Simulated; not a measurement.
# Zone-centre vibrations of LiBeH₃

LiBeH₃, cubic, space group Pm3̄m (No. 221), a = 3.121 Å. Zone-centre modes computed with LDA by linear response on a 4 × 4 × 4 mesh of wavevectors (a plane-wave cutoff of 1034 eV and 8 × 8 × 8 k-points), at the computed lattice constants. Each line is drawn with a width of 6 cm⁻¹, chosen for the plot; the lines are those of transverse modes, and the longitudinal ones of polar modes lie higher.

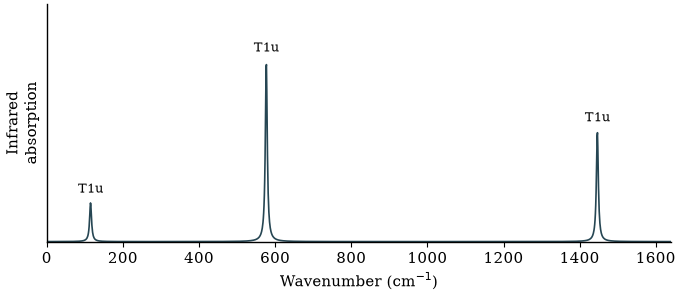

The primitive cell has five atoms, so there are 12 optical modes at the zone centre; they fall on four frequencies. The strongest infrared line is the T1u one at 576.7 cm⁻¹. The vibrations raise the dielectric constant from 6.66 (electrons alone) to 104.4. Away from the zone centre this structure has imaginary frequencies with LDA, so it isn't stable at this level.

| frequency (cm⁻¹) | modes | symmetry | infrared (strongest = 100) |
| --- | --- | --- | --- |
| 115.0 | 3 | T1u | 22 |
| 576.7 | 3 | T1u | 100 |
| 807.3 | 3 | T2u | 0 |
| 1446.5 | 3 | T1u | 61 |

This is a hypothetical crystal: its structure was drawn up for calculations, not measured.

Cost of the run (DFPT phonons, LDA, LiBeH3, 5 atoms, k-mesh 8×8×8, cutoff 1034 eV, q-mesh 4×4×4): 1.9 min of wall time on 4 threads of Intel Xeon 6975P-C (Granite Rapids), shared host.
